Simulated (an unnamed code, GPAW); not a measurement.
# Geometry or basis: what sets the conductance of a Pb chain with a Cu atom bridging one bond, part 2 of 4

Wanted: T(E) of a Pb chain with a Cu atom bridging one bond at a relaxed geometry in two programs, beside the unrelaxed structure.

GPAW 26.7.0 and the unnamed code; unnamed-code plane waves; relaxation of the junction with the lead ends held (the session's first sound run).

So far. Step 2 (Relaxing the atoms): The relaxation lowered the energy of the cell by 0.226 eV.

## 3. Plane-wave reference (PBE)

A plane-wave run comes first: its basis does not favour the atoms, so it serves as the reference for the orbital bases.

This step: unnamed-code plane waves; Landauer transmission by layers, zero bias (unnamed code).

The input, input.yaml:

```yaml
crystal:
  lattice:
    - [9.0, 0.0, 0.0]
    - [0.0, 9.0, 0.0]
    - [0.0, 0.0, 35.0]
  atoms:
    - { symbol: Pb, position: [0.5, 0.5, 0.0414285714] }
    - { symbol: Pb, position: [0.5, 0.5, 0.1242857143] }
    - { symbol: Pb, position: [0.5, 0.5, 0.2071428571] }
    - { symbol: Pb, position: [0.5, 0.5, 0.29] }
    - { symbol: Pb, position: [0.5726262466, 0.4936977925, 0.3728526701] }
    - { symbol: Pb, position: [0.4382189789, 0.5016483322, 0.4547644921] }
    - { symbol: Cu, position: [0.6722412898, 0.4823786789, 0.4994195745] }
    - { symbol: Pb, position: [0.4393253756, 0.5015734227, 0.5444701212] }
    - { symbol: Pb, position: [0.5698046575, 0.4926972244, 0.627039216] }
    - { symbol: Pb, position: [0.5, 0.5, 0.71] }
    - { symbol: Pb, position: [0.5, 0.5, 0.7928571429] }
    - { symbol: Pb, position: [0.5, 0.5, 0.8757142857] }
    - { symbol: Pb, position: [0.5, 0.5, 0.9585714286] }
kpoints:
  mp_grid: { grid: [1, 1, 2] }
hamiltonian:
  xc: pbe
scf:
  occupations: { method: fermi_dirac, width: 0.1 }
output:
  transmission:
    leads: [[0, 1]]
    e_range: [-2, 2]
    de: 0.025
    kmesh: [1, 1]
    reduced_basis: true
  write_potential: true
  write_density: true
  volumetric_format: npy
```

Launch:

```console
$ dft run input.yaml --threads 4 --pin off --max-ram 8192MiB --backend cpu --events-out ev --progress --plain --runs-dir out
```

Numbers of over 12 decimals in the logs are rounded to 6 here.

What it wrote:

```text
[...]
Crystal: 13 atoms, lattice volume = 2835.000 Å³
Basis set: ecut = 420 eV, 55401 PW (Γ)
Bands: 113, of which v1, the nominal top of the filled ones, is band 94 counted from 1 (93 counted from 0)
Symmetry: 1 space group operations
[...]
k-points: 2
[...]
SCF iter   1: F=—  HF=-149486.173263 eV  |F-HF|=—  |Δ(HF+E_count)|=         —  Δρ=1.80e-3  dr2=2.75e0  ethr=1.77e-3  ⟨swp⟩=6.5  Hψ=861  notcnv=0
[...]
SCF iter   9: F=-149486.074661 eV  HF=-149486.074661 eV  |F-HF|=2.76e-8  |Δ(HF+E_count)|=   1.50e-7  Δρ=1.33e-6  dr2=5.02e-8  ethr=5.35e-11  ⟨swp⟩=8.5  Hψ=787  notcnv=0
SCF 1 converged in 9 iterations: F = -149486.074661 eV  dr2 = 5.02e-8
[...]
transmission: 44 of 264 steps passed
transmission: 88 of 264 steps passed
[...]
transmission: 264 of 264 steps passed
WARN: The output density's exchange-correlation potential varies sharply where the density is thin. Do not read a vacuum level from v_tot or v_xc, or from such a field of the output density. On a cell that repeats whose density bears no net charge and no dipole along the vacuum's axis use v_es (v_loc + v_h of the components); under efield.dipole_correction with no amplitude use v_es + v_field, which holds any externa [...]
SCF converged after 9 iterations
Free energy (F): -149486.074661 eV
[...]
Internal energy: -149485.567118 eV  (E = F + TS)
E sigma→0 (E₀):  -149485.820889 eV
Entropy (-TS):   -0.507543 eV (-39.042 meV/atom)
Fermi energy:    -2.074710 eV
[...]
--- Band table (eV) ---
  k-point 0: bands = [... 90 lower, -2.3365, -2.2112, -2.1885, -2.1626, -1.9992, -1.8873, -1.5738, -1.5251, ... 15 higher]
  k-point 1: bands = [... 90 lower, -2.4413, -2.4324, -2.4179, -1.9184, -1.8850, -1.8385, -1.8267, -1.3725, ... 15 higher]
--- Transmission ---
  basis      : 717 plane waves across, 44 finite elements along
  points     : 1, standing for a mesh of 1 x 1
  filling    : by the input's occupations and mesh, since the crystals that have channels conduct as metals do. If one of these is a semiconductor, that mesh has misplaced its level
  energies   : 161 from -2.000000 to 2.000000 eV about the Fermi level, 0.025000 eV apart; the leads are filled to 0.000000 eV, and channels, transmission and decay are at 0.000000 eV
  crystal 0  : Pb1, at the sites [0, 1], period 2.9000 Å, over 23.20 Å; its Hamiltonian steps by up to 23.6 meV
    offset         : up to 0.0000 Å between an atom of the period and one for which it stands
    filled         : 13.6 meV over the level at which it is neutral
    channels       : 3.000000e0 a spin
    conductance    : 2.8697e14 S/m² at 300 K; may be off by some 0.0 % by where its bands' edges are placed, 0.0 % from the distance to neutral
  junction   : crystal 0 to crystal 0, -0.00 to 32.10 Å
    transmission   : 2.465064e0 a spin
    error estimate : 5.003379e-4 a spin from the reduction of the transverse basis, at the most 4.385035e-3 at -0.625000 eV
    conductance    : 2.3577e14 S/m² at 300 K (2.3577e14 on every other energy)
    error estimate : 0.0 % from the energy spacing and 0.0 % from band edges of the leads and from resonances (wavevectors taken as independent; lower de), 0.0 % from the reduction of the transverse basis, 2.1 % from the steps of its leads' Hamiltonians or their offsets (lay more layers), 0.6 % from the distance to neutral
    resistance     : 7.5672e-4 Ω µm² beyond half of each lead's own
```

Run time: 1.7 min. Hardware: 4 threads of Arm Neoverse V1, shared host; peak memory 3.6 GiB; 5.6 min of CPU time.

Numbers from this step:

- lead level: 0 eV from the Fermi level
- transmission at the Fermi level (one spin): 2.465
- open channels of the lead at the Fermi level (one spin): 3
- step of the potential along the lead: 23.6 meV
- offset of the lead: 0 Å
- filling of the lead less its bulk value, in size: 13.6 meV
- conductance: 2.465 G₀

One spin. The transmission, zone mean by energy, zero at the Fermi level:

```
energy (eV)  transmission, zone mean
    -2.0000                   0.0567
    -1.8500                    0.954
    -1.7500                    0.131
    -1.5000                    0.423
    -1.2500                    0.763
    -1.0000                    0.989
    -0.7500                    0.890
    -0.5000                     2.00
    -0.2500                     2.20
     0.0000                     2.47
     0.2500                     2.71
     0.5000                     2.85
     0.6500                     2.87
     0.7500                     2.86
     1.0000                     2.76
     1.2500                     2.58
     1.3750                     2.81
     1.5000                     2.29
     1.7500                     2.12
     2.0000                     1.81
```

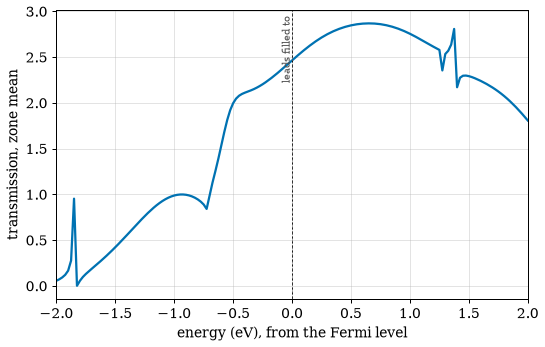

Transmission, zone mean against energy.

One spin. Open channels, zone mean against energy, zero at the Fermi level:

| energy (eV) | open channels, zone mean |
| --- | --- |
| -2.000 | 1 |
| -1.500 | 1 |
| -1.000 | 1 |
| -0.500 | 3 |
| 0.000 | 3 |
| 0.500 | 3 |
| 1.000 | 3 |
| 1.500 | 3 |
| 2.000 | 3 |

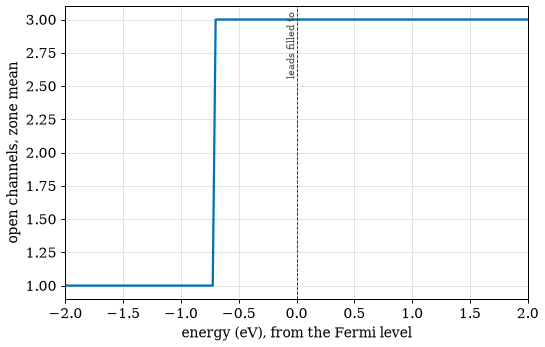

Open channels, zone mean, plotted against energy.

Crystal 0, spin -, k parallel (0, 0); distinct values, listed up to 1.5 1/Å. The Im kz of the slowest decaying states by energy, zero at the Fermi level:

```csv
energy (eV),decay 1 (Å⁻¹),decay 2 (Å⁻¹),decay 3 (Å⁻¹),decay 4 (Å⁻¹)
-2.000,0.511,0.511,1.16,1.29
-1.500,0.404,0.404,1.10,1.23
-1.000,0.245,0.246,1.03,1.18
-0.500,0.965,1.12,1.18,1.18
0.000,0.892,1.06,1.14,1.14
0.500,0.813,0.993,1.08,1.08
1.000,0.725,0.923,1.03,1.03
1.500,0.625,0.848,0.972,0.972
2.000,0.506,0.765,0.909,0.909
```

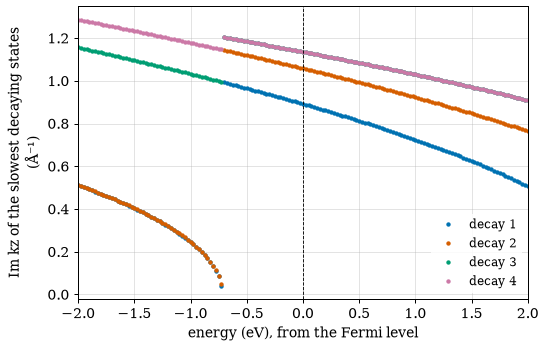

Im kz of the slowest decaying states, plotted against energy.

Crystal 0, spin -, k parallel (0, 0). The Re kz of states that move upwards by energy, zero at the Fermi level:

| energy (eV) | channel 1 (Å⁻¹) | channel 2 (Å⁻¹) | channel 3 (Å⁻¹) |
| --- | --- | --- | --- |
| -2.000 | -0.984 | - | - |
| -1.500 | -0.924 | - | - |
| -1.000 | -0.875 | - | - |
| -0.500 | -0.831 | 0.216 | 0.217 |
| 0.000 | -0.789 | 0.399 | 0.400 |
| 0.500 | -0.749 | 0.526 | 0.527 |
| 1.000 | -0.711 | 0.634 | 0.635 |
| 1.500 | -0.674 | 0.732 | 0.733 |
| 2.000 | -0.638 | 0.828 | 0.829 |

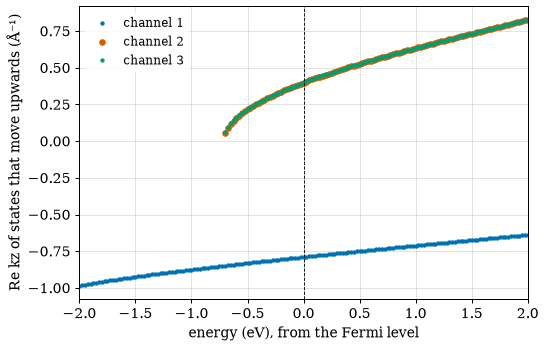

Re kz of states that move upwards, plotted against energy.

The electrostatic potential energy of an electron (with the applied field's), less the Fermi level, planar mean oscillates, so the rows of the table below give means over windows of 2.92 Å about each position, cut where the curve ends. Its maxima inside the range that stand out by 2 % of the span (Å: eV): 2.9: 3.86, 5.8: 3.85, 8.8: 3.84, 11.5: 3.77, 14.4: 3.60, 16.9: 2.51, 18.1: 2.55, 20.6: 3.61, 23.5: 3.77, 26.2: 3.84, 29.2: 3.85, 32.1: 3.86. Its minima: 1.5: 2.04, 4.4: 2.04, 7.3: 2.03, 10.2: 1.99, 13.1: 1.87, 16.0: 1.79, 17.5: 2.22, 19.0: 1.79, 21.9: 1.87, 24.8: 2.00, 27.7: 2.03, 30.6: 2.04, 33.5: 2.04.

Table of electrostatic potential energy of an electron (with the applied field's), less the Fermi level, planar mean by z; means over each step:

```
z (Å)  electrostatic potential energy of an electron (with the applied field's), less the Fermi level, planar mean (eV)
 1.46                                                                                                              2.94
 4.38                                                                                                              2.93
 7.30                                                                                                              2.93
10.22                                                                                                              2.89
13.14                                                                                                              2.76
16.06                                                                                                              2.37
18.98                                                                                                              2.41
21.90                                                                                                              2.76
24.82                                                                                                              2.89
27.74                                                                                                              2.93
30.66                                                                                                              2.94
33.58                                                                                                              2.88
```

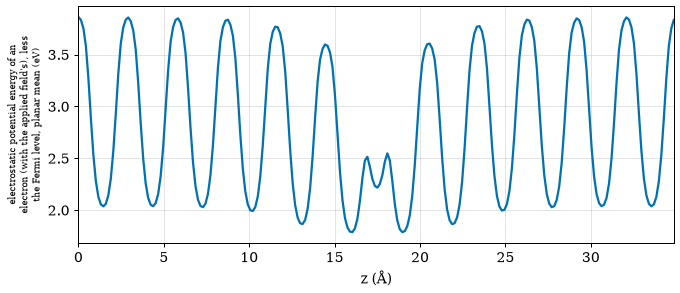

Electrostatic potential energy of an electron (with the applied field's), less the Fermi level, planar mean against z.

The valence density, planar mean oscillates, so the rows of the table below give means over windows of 2.92 Å about each position, cut where the curve ends. Its maxima inside the range that stand out by 2 % of the span (Å: e/Å³): 1.5: 0.141, 4.4: 0.141, 7.3: 0.140, 10.2: 0.139, 13.0: 0.139, 15.9: 0.143, 17.5: 0.340, 19.1: 0.142, 21.9: 0.139, 24.8: 0.139, 27.7: 0.140, 30.6: 0.141, 33.5: 0.141. Its minima: 2.9: 0.0144, 5.8: 0.0144, 8.8: 0.0147, 11.7: 0.0148, 14.4: 0.0145, 16.8: 0.0537, 18.2: 0.0521, 20.6: 0.0142, 23.3: 0.0148, 26.2: 0.0147, 29.2: 0.0144, 32.1: 0.0145.

Table of valence density, planar mean by z; means over each step:

| z (Å) | valence density, planar mean (e/Å³) |
| --- | --- |
| 1.46 | 0.0593 |
| 4.38 | 0.0593 |
| 7.30 | 0.0593 |
| 10.22 | 0.0594 |
| 13.14 | 0.0593 |
| 16.06 | 0.103 |
| 18.98 | 0.0947 |
| 21.90 | 0.0592 |
| 24.82 | 0.0594 |
| 27.74 | 0.0593 |
| 30.66 | 0.0593 |
| 33.58 | 0.0623 |

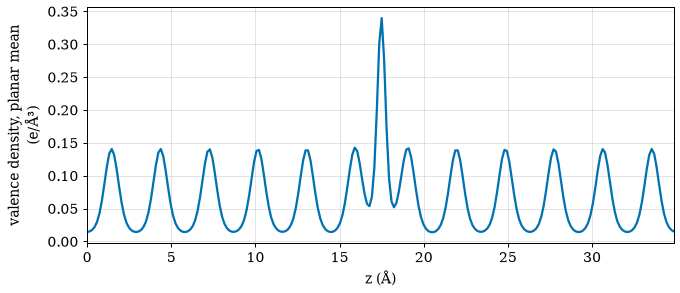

Valence density, planar mean against z.

T at the Fermi level is 2.47 of 3 open channels a spin, without spin-orbit coupling, which is large for these atoms.

(Part 2 of 4 ends here.)

[Logs are printed without paths, hosts, clocks, repeated set-up lines and the standing remarks that a program may print on its own settings, such as how far it seeks lower states.]

[Hosts, paths, dates, database ids (printed as entryN), source tags and the programs' standing remarks are cut or masked in the printed files.]
